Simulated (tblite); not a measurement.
## Si₃N₂H₁₀: geometry relaxation (part 1 of 2)

The run: geometry relaxation of Si₃N₂H₁₀, SMILES [SiH3]N[SiH2]N[SiH3]. Method and program: GFN2-xTB geometry optimisation, gas phase (tblite 0.8.0).

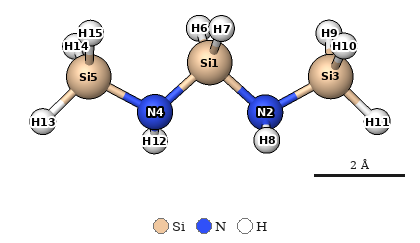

The input geometry (ball-and-stick view, seen on its broad side; atoms are numbered from 1 in the order of the input). Bond lengths as drawn: H–N 1.01 to 1.03 Å, H–Si 1.45 to 1.50 Å and N–Si 1.67 to 1.69 Å.

## Input
```
{"job": {"kind": "relax", "xc": "GFN2-xTB", "basis": "xTB"}, "charge": 0, "multiplicity": 1}
Si    -0.032997    -0.201990     0.233838
N     -1.118314     0.184843    -1.004233
Si    -2.642570    -0.393986    -0.617354
N      1.270328     0.673739    -0.345487
Si     2.641152     0.358841     0.580948
H      0.232193    -1.653452     0.193071
H     -0.481814     0.367057     1.507206
H     -1.161308     1.195490    -1.065421
H     -2.598741    -1.889085    -0.467075
H     -3.125424     0.261980     0.614712
H     -3.542497    -0.036903    -1.720320
H      1.422615     0.381683    -1.319287
H      3.742599     1.128273     0.027277
H      2.976719    -1.073633     0.451780
H      2.401750     0.718281     1.994470
```

The first line tells a small driver script what to run in tblite; the rest is the geometry in Å.

Hardware: 1 CPU thread, shared host.

Run as:
```bash
OMP_NUM_THREADS=1 python <driver script> task.json out
```

## What the program printed
```
step      E/eV     max force
  0    -440.78678    2.718
  1    -440.95764    0.960
  2    -441.02187    0.767
  3    -441.10901    0.600
  4    -441.18217    0.720
  5    -441.25962    0.675
  6    -441.32254    0.549
  7    -441.37369    0.484
  8    -441.40843    0.404
  9    -441.43867    0.461
 10    -441.47117    0.428
 11    -441.49943    0.393
 12    -441.51429    0.251
 13    -441.52229    0.197
 14    -441.52964    0.214
 15    -441.53832    0.259
 16    -441.54515    0.265
 17    -441.54877    0.145
 18    -441.55077    0.132
 19    -441.55290    0.149
 20    -441.55653    0.166
 21    -441.55983    0.157
 22    -441.56277    0.150
 23    -441.56508    0.107
 24    -441.56678    0.103
 25    -441.56817    0.103
 26    -441.56968    0.096
 27    -441.57186    0.131
 28    -441.57502    0.203
 29    -441.57865    0.205
 30    -441.58191    0.146
 31    -441.58410    0.103
 32    -441.58540    0.084
 33    -441.58644    0.109
 34    -441.58733    0.096
 35    -441.58832    0.078
 36    -441.58971    0.109
 37    -441.59184    0.150
 38    -441.59477    0.158
 39    -441.59786    0.114
 40    -441.60007    0.086
 41    -441.60139    0.067
 42    -441.60217    0.064
 43    -441.60273    0.063
 44    -441.60333    0.058
 45    -441.60401    0.061
 46    -441.60458    0.041
 47    -441.60489    0.032
 48    -441.60504    0.030
 49    -441.60517    0.032
 50    -441.60535    0.032
 51    -441.60553    0.028
 52    -441.60565    0.021
 53    -441.60572    0.018
 54    -441.60577    0.018
 55    -441.60584    0.020
 56    -441.60591    0.020
 57    -441.60596    0.012
 58    -441.60598    0.012
 59    -441.60600    0.012
 60    -441.60604    0.019
 61    -441.60613    0.033
 62    -441.60630    0.046
 63    -441.60656    0.051
 64    -441.60680    0.038
 65    -441.60696    0.032
 66    -441.60709    0.039
 67    -441.60728    0.059
 68    -441.60755    0.067
 69    -441.60778    0.045
 70    -441.60788    0.015
 71    -441.60790    0.009
 72    -441.60791    0.008
 73    -441.60793    0.008
```

## Trajectory as extended XYZ (Å, eV, eV/Å), 26 frames, from step=0 to step=73
```
15
Properties=species:S:1:pos:R:3:forces:R:3 step=0 energy=-440.78678
Si   -0.0330   -0.2020    0.2338   -0.5710  -1.1000   1.0600
N    -1.1183    0.1848   -1.0042    0.0300   0.8130  -0.7070
Si   -2.6426   -0.3940   -0.6174   -2.4030  -1.2600   0.1660
N     1.2703    0.6737   -0.3455    0.8760   0.5320  -1.5370
Si    2.6412    0.3588    0.5809    1.7970  -0.2850   1.1400
H     0.2322   -1.6535    0.1931   -0.2910   0.1970   0.2150
H    -0.4818    0.3671    1.5072    0.2570  -0.2220   0.1140
H    -1.1613    1.1955   -1.0654    0.1510  -0.0510  -0.5150
H    -2.5987   -1.8891   -0.4671    0.0460   0.8000  -0.0210
H    -3.1254    0.2620    0.6147   -0.0550  -0.2510  -0.0930
H    -3.5425   -0.0369   -1.7203    0.0970  -0.0020   0.0480
H     1.4226    0.3817   -1.3193   -0.0380   0.6500   0.4260
H     3.7426    1.1283    0.0273    0.0720   0.1470  -0.0830
H     2.9767   -1.0736    0.4518    0.0510   0.1460   0.2140
H     2.4018    0.7183    1.9945   -0.0190  -0.1110  -0.4270
15
Properties=species:S:1:pos:R:3:forces:R:3 step=3 energy=-441.10901
Si   -0.0400   -0.2166    0.2432    0.0010   0.4070  -0.4310
N    -1.1650    0.1881   -1.0079   -0.2310   0.1700   0.4680
Si   -2.7349   -0.4340   -0.6191    0.1180   0.5870  -0.0340
N     1.3183    0.6749   -0.3501    0.1200  -0.4940   0.0590
Si    2.7180    0.3493    0.6139    0.0160   0.0420  -0.3140
H     0.2102   -1.6544    0.2118   -0.2120  -0.0510   0.1640
H    -0.4629    0.3505    1.5254    0.2200  -0.1960   0.0780
H    -1.1528    1.2044   -1.1069   -0.0910  -0.4690  -0.3460
H    -2.5978   -1.8542   -0.4659   -0.0290  -0.3910   0.0620
H    -3.1373    0.2417    0.6132   -0.2990  -0.1710   0.1100
H    -3.5517   -0.0345   -1.7311   -0.3800   0.0700  -0.3530
H     1.4303    0.4202   -1.3308    0.1480   0.4620   0.2760
H     3.7616    1.1457    0.0190    0.3400   0.2080  -0.0820
H     2.9879   -1.0735    0.4713    0.2670  -0.2040   0.2100
H     2.3998    0.7134    1.9783    0.0120   0.0300   0.1330
15
Properties=species:S:1:pos:R:3:forces:R:3 step=6 energy=-441.32254
Si   -0.0409   -0.1894    0.2088   -0.0360  -0.2470   0.3720
N    -1.2556    0.1976   -0.9527    0.5120   0.1910   0.0550
Si   -2.8334   -0.4197   -0.6328    0.3080   0.1030  -0.0430
N     1.3886    0.6154   -0.3231   -0.2790  -0.0880  -0.2790
Si    2.8150    0.3437    0.6140   -0.2600   0.0040  -0.1400
H     0.1481   -1.6550    0.2577   -0.1730   0.2080  -0.0420
H    -0.4041    0.3010    1.5563    0.1990  -0.0630  -0.1880
H    -1.1607    1.1714   -1.2135   -0.2840  -0.2150  -0.2260
H    -2.6045   -1.8489   -0.4585   -0.2040  -0.0140  -0.0760
H    -3.2036    0.1936    0.6332   -0.4740  -0.0280   0.1560
H    -3.6169   -0.0228   -1.7914   -0.1790  -0.0250  -0.0070
H     1.4696    0.5293   -1.3308    0.2190   0.2490   0.2480
H     3.8328    1.1945   -0.0007    0.0490  -0.0990   0.0950
H     3.0456   -1.1000    0.5287    0.3800   0.0000   0.1420
H     2.4036    0.7105    1.9690    0.2230   0.0240  -0.0670
15
Properties=species:S:1:pos:R:3:forces:R:3 step=9 energy=-441.43867
Si   -0.0393   -0.1947    0.2222    0.0340  -0.0010  -0.0470
N    -1.2664    0.2164   -0.9074   -0.1120  -0.0490  -0.1600
Si   -2.8581   -0.3948   -0.6438   -0.0500  -0.1220   0.1220
N     1.4039    0.5645   -0.3207    0.0940   0.1460  -0.0020
Si    2.8458    0.3383    0.5958    0.0230  -0.0980   0.1080
H     0.0840   -1.6402    0.2818   -0.0470  -0.2930  -0.1030
H    -0.3400    0.2655    1.5644    0.0230   0.2050   0.2720
H    -1.1988    1.1304   -1.3184    0.0410   0.0550  -0.0950
H    -2.6394   -1.8426   -0.4661   -0.2150   0.2380  -0.1430
H    -3.3113    0.1538    0.6556   -0.2210  -0.0870  -0.3020
H    -3.6778   -0.0202   -1.8235    0.2210  -0.0870   0.3950
H     1.5227    0.6345   -1.3152   -0.0550   0.0710  -0.1170
H     3.8820    1.2091    0.0008   -0.2120  -0.2640   0.1260
H     3.1376   -1.1114    0.5857    0.2580   0.2450   0.0210
H     2.4387    0.7126    1.9532    0.2180   0.0420  -0.0750
15
Properties=species:S:1:pos:R:3:forces:R:3 step=12 energy=-441.51429
Si   -0.0359   -0.2011    0.2313   -0.0370   0.1510  -0.1970
N    -1.2713    0.2254   -0.9003   -0.1590  -0.0520   0.0230
Si   -2.8645   -0.3860   -0.6332   -0.0380   0.0670   0.0800
N     1.4143    0.5515   -0.3268    0.0640  -0.0050   0.0620
Si    2.8534    0.3228    0.5930    0.0190  -0.0080   0.0520
H     0.0381   -1.6630    0.2775   -0.0020  -0.0230  -0.0890
H    -0.2954    0.2725    1.5947    0.0310   0.0840  -0.0420
H    -1.2199    1.1050   -1.3909    0.1760  -0.0880   0.1100
H    -2.6935   -1.8185   -0.4919   -0.0520  -0.2270  -0.0420
H    -3.4147    0.1214    0.6312   -0.0860   0.0480  -0.0910
H    -3.6868   -0.0299   -1.7889    0.0530   0.0620   0.0330
H     1.5473    0.7071   -1.3127   -0.1890  -0.0360   0.0240
H     3.8833    1.1792    0.0194    0.0400   0.0040  -0.0910
H     3.2357   -1.0877    0.6222    0.1400  -0.0660  -0.0420
H     2.4936    0.7224    1.9394    0.0390   0.0900   0.2120
15
Properties=species:S:1:pos:R:3:forces:R:3 step=15 energy=-441.53832
Si   -0.0389   -0.1913    0.2168    0.0240  -0.1640   0.1980
N    -1.2891    0.2202   -0.8984    0.1280  -0.0100   0.0620
Si   -2.8755   -0.3890   -0.6211   -0.0510  -0.1950  -0.0590
N     1.4238    0.5509   -0.3214   -0.0640  -0.0420   0.0190
Si    2.8611    0.3179    0.6052    0.0370   0.0400   0.0610
H     0.0266   -1.6675    0.2619    0.0010   0.2070  -0.0790
H    -0.2803    0.2873    1.5933    0.0240   0.0120  -0.2050
H    -1.2015    1.0911   -1.3948    0.0060  -0.0110   0.0160
H    -2.7163   -1.8353   -0.5056   -0.0500  -0.0200  -0.0140
H    -3.4548    0.1221    0.6151   -0.0960   0.0870   0.1160
H    -3.6806   -0.0229   -1.7751   -0.0580   0.0930  -0.1240
H     1.5277    0.7189   -1.3097   -0.0250  -0.0270   0.0860
H     3.8864    1.1700    0.0120    0.0230   0.0150  -0.0660
H     3.2798   -1.0875    0.6250    0.0420   0.0120  -0.0160
H     2.5152    0.7362    1.9609    0.0600   0.0010   0.0040
15
Properties=species:S:1:pos:R:3:forces:R:3 step=18 energy=-441.55077
Si   -0.0380   -0.1950    0.2205    0.0170  -0.0020   0.0120
N    -1.2967    0.2168   -0.8842   -0.0320  -0.0020   0.0160
Si   -2.8909   -0.3994   -0.6199   -0.0280   0.0480  -0.0380
N     1.4297    0.5386   -0.3121    0.0330  -0.0240   0.0320
Si    2.8744    0.3181    0.6139    0.0350   0.0220  -0.0330
H     0.0124   -1.6556    0.2475    0.0340  -0.0900  -0.0350
H    -0.2620    0.2956    1.5793   -0.0410   0.0670   0.0610
H    -1.1934    1.0731   -1.4064   -0.0610  -0.0900   0.0750
H    -2.7401   -1.8491   -0.5161   -0.0480   0.0290   0.0000
H    -3.4998    0.1239    0.6135    0.0390  -0.0250  -0.0720
H    -3.6879   -0.0091   -1.7811    0.0220   0.0360  -0.0270
H     1.5187    0.7361   -1.2966    0.0320  -0.0420   0.1070
H     3.8959    1.1674    0.0006   -0.0330  -0.0030  -0.0280
H     3.3219   -1.0853    0.6321   -0.0330   0.1040  -0.0050
H     2.5394    0.7453    1.9733    0.0640  -0.0280  -0.0640
15
Properties=species:S:1:pos:R:3:forces:R:3 step=21 energy=-441.55983
Si   -0.0355   -0.2038    0.2320   -0.0710   0.0400  -0.0370
N    -1.3002    0.2048   -0.8693   -0.0450  -0.0300   0.0000
Si   -2.9022   -0.4018   -0.6285    0.0260   0.0760  -0.0010
N     1.4334    0.5285   -0.2944   -0.0450   0.0230  -0.0040
Si    2.8858    0.3249    0.6135   -0.0040   0.0290  -0.0270
H     0.0159   -1.6622    0.2300    0.0340  -0.1210   0.0300
H    -0.2642    0.3151    1.5779   -0.0380   0.0090   0.1020
H    -1.2000    1.0567   -1.3962   -0.0170  -0.0250   0.0440
H    -2.7618   -1.8504   -0.5216   -0.0510  -0.0110  -0.0120
H    -3.5121    0.1246    0.6016    0.0130  -0.0190  -0.0480
H    -3.6858    0.0075   -1.7922    0.0260   0.0200  -0.0320
H     1.5194    0.7312   -1.2750    0.0270  -0.0130  -0.0260
H     3.8931    1.1665   -0.0135    0.0730   0.1040  -0.0910
H     3.3336   -1.0650    0.6312    0.0480  -0.1260  -0.0030
H     2.5644    0.7445    1.9686    0.0260   0.0420   0.1040
15
Properties=species:S:1:pos:R:3:forces:R:3 step=24 energy=-441.56678
Si   -0.0404   -0.2104    0.2414    0.0060  -0.0660   0.0790
N    -1.3133    0.1911   -0.8522    0.0510  -0.0040  -0.0270
Si   -2.9205   -0.4006   -0.6375   -0.0130  -0.0460  -0.0210
N     1.4365    0.5179   -0.2766   -0.0310   0.0260  -0.0130
Si    2.9049    0.3333    0.6134    0.0040  -0.0110   0.0030
H     0.0169   -1.6775    0.2169    0.0190   0.0510   0.0830
H    -0.2640    0.3329    1.5860   -0.0310  -0.0880  -0.0030
H    -1.2062    1.0335   -1.3891    0.0020   0.0590  -0.0090
H    -2.7961   -1.8535   -0.5315   -0.0580   0.0310  -0.0280
H    -3.5373    0.1218    0.5850   -0.0290   0.0180   0.0250
H    -3.6835    0.0288   -1.8088    0.0300   0.0030  -0.0220
H     1.5222    0.7336   -1.2545    0.0030  -0.0160  -0.0410
H     3.9022    1.1783   -0.0403   -0.0220   0.0350  -0.0250
H     3.3636   -1.0594    0.6340    0.0200  -0.0230  -0.0120
H     2.5988    0.7513    1.9780    0.0480   0.0310   0.0100
15
Properties=species:S:1:pos:R:3:forces:R:3 step=27 energy=-441.57186
Si   -0.0434   -0.2208    0.2556    0.0520   0.0830  -0.0870
N    -1.3072    0.1821   -0.8522   -0.0220  -0.0370   0.0100
Si   -2.9215   -0.4003   -0.6450    0.0170   0.0560   0.0200
N     1.4279    0.5215   -0.2713    0.0700  -0.0240   0.0780
Si    2.9070    0.3377    0.6099    0.0070  -0.0050  -0.0040
H     0.0292   -1.6839    0.2283   -0.0020   0.0030   0.0850
H    -0.2788    0.3262    1.5950   -0.0140  -0.0860   0.0160
H    -1.2099    1.0354   -1.3756    0.0510   0.0220   0.0210
H    -2.8196   -1.8504   -0.5397   -0.0300  -0.0520  -0.0250
H    -3.5398    0.1252    0.5785   -0.0170   0.0080  -0.0130
H    -3.6715    0.0382   -1.8201    0.0150   0.0100  -0.0300
H     1.5233    0.7209   -1.2531   -0.0600  -0.0290   0.0050
H     3.8979    1.1918   -0.0579   -0.1020  -0.0530   0.0360
H     3.3695   -1.0618    0.6280   -0.0170   0.1080  -0.0150
H     2.6206    0.7593    1.9839    0.0530  -0.0040  -0.0980
15
Properties=species:S:1:pos:R:3:forces:R:3 step=30 energy=-441.58191
Si   -0.0421   -0.2357    0.2783   -0.0280   0.0740  -0.0920
N    -1.2962    0.1537   -0.8499   -0.0410   0.0690   0.0130
Si   -2.9261   -0.3986   -0.6588    0.0130   0.0570  -0.0030
N     1.4202    0.5261   -0.2451    0.0250  -0.0300  -0.0540
Si    2.9165    0.3483    0.6064    0.0010   0.0250  -0.0370
H     0.0579   -1.6957    0.2592   -0.0320  -0.0250   0.0690
H    -0.3144    0.3051    1.6123    0.0300  -0.0650   0.0310
H    -1.2043    1.0362   -1.3325    0.0540  -0.1200   0.0640
H    -2.8889   -1.8549   -0.5682    0.0260   0.0010  -0.0150
H    -3.5583    0.1389    0.5554    0.0110  -0.0110  -0.0450
H    -3.6363    0.0683   -1.8497    0.0030   0.0050  -0.0050
H     1.5072    0.6820   -1.2390   -0.0480  -0.0090   0.1220
H     3.8674    1.2098   -0.0976   -0.0050  -0.0030  -0.0010
H     3.3905   -1.0426    0.6086    0.0040   0.0320   0.0010
H     2.6905    0.7802    1.9847   -0.0130  -0.0020  -0.0480
15
Properties=species:S:1:pos:R:3:forces:R:3 step=33 energy=-441.58644
Si   -0.0433   -0.2364    0.2808   -0.0220  -0.0740   0.0770
N    -1.3060    0.1492   -0.8376    0.0140   0.0140   0.0420
Si   -2.9411   -0.3923   -0.6672   -0.0020  -0.0250  -0.0170
N     1.4273    0.5146   -0.2339   -0.0570  -0.0270  -0.0100
Si    2.9336    0.3527    0.6009   -0.0210   0.0040  -0.0150
H     0.0520   -1.7000    0.2853   -0.0250   0.0130   0.0150
H    -0.3120    0.2817    1.6259    0.0250  -0.0150   0.0010
H    -1.1996    1.0201   -1.3319    0.0380  -0.0030  -0.0090
H    -2.9214   -1.8523   -0.5839    0.0390   0.0450  -0.0220
H    -3.5865    0.1349    0.5433    0.0140   0.0150  -0.0370
H    -3.6321    0.0825   -1.8682    0.0150   0.0040   0.0230
H     1.5040    0.6877   -1.2227   -0.0230   0.0140  -0.0100
H     3.8652    1.2210   -0.1159    0.0260   0.0130  -0.0290
H     3.4190   -1.0323    0.6123    0.0110   0.0020  -0.0190
H     2.7248    0.7899    1.9772   -0.0310   0.0200   0.0100
```

The GFN2-xTB geometry optimisation behind this (15 atoms in its input) needed 2.4 s of wall time on one thread of Arm Neoverse V1. The machine was shared with other jobs.
